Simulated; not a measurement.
# CoSi₂/ZnS/NiSi₂, plane by plane

A film of ZnS between CoSi₂ and NiSi₂, with empty space beyond the electrodes. The atoms were relaxed with PBE.

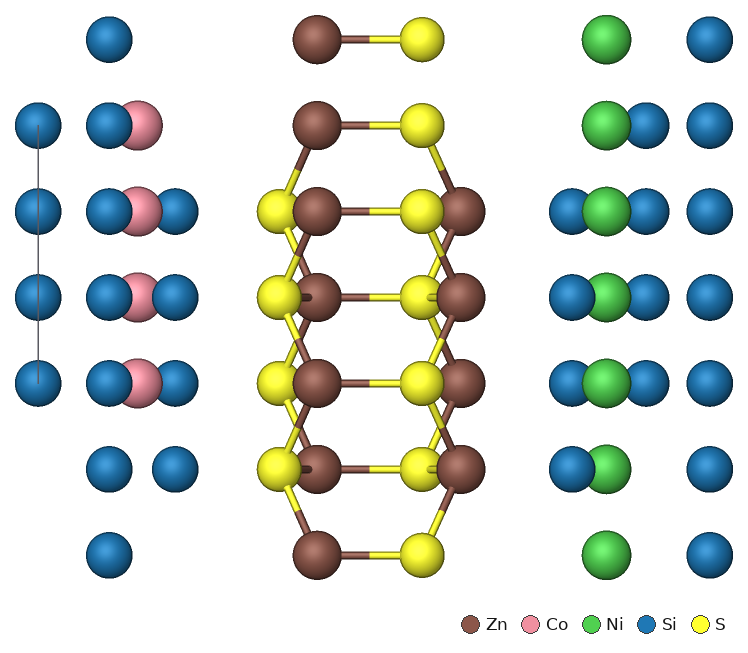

ZnS has the wurtzite structure here. Left to right the picture shows four planes of CoSi₂, four planes that each hold Zn or S, and four planes of NiSi₂. From its first to its last plane the ZnS film measures 4.03 Å. Next to it the electrodes' nearest planes stand 2.31 Å away on the left and 2.47 Å on the right. To share one net in the plane, the materials are stretched (+) or compressed (−) along the interface: CoSi₂ by +0.8 %, ZnS by −0.8 % and NiSi₂ by −0.5 %.

| plane | atoms | distance to the next (Å) |
| --- | --- | --- |
| 1 | 1 Si | 1.58 |
| 2 | 1 Si | 0.63 |
| 3 | 1 Co | 0.83 |
| 4 | 1 Si | 2.31 |
| 5 | 1 S | 0.84 |
| 6 | 1 Zn | 2.33 |
| 7 | 1 S | 0.86 |
| 8 | 1 Zn | 2.47 |
| 9 | 1 Si | 0.76 |
| 10 | 1 Ni | 0.88 |
| 11 | 1 Si | 1.41 |
| 12 | 1 Si |  |

Measured cost: 17 s on 8 threads of Arm Neoverse V1, shared host (relaxation of atoms, PBE, Zn2CoSi6NiS2, 12 atoms, k-mesh 8×8×1, cutoff 420 eV).
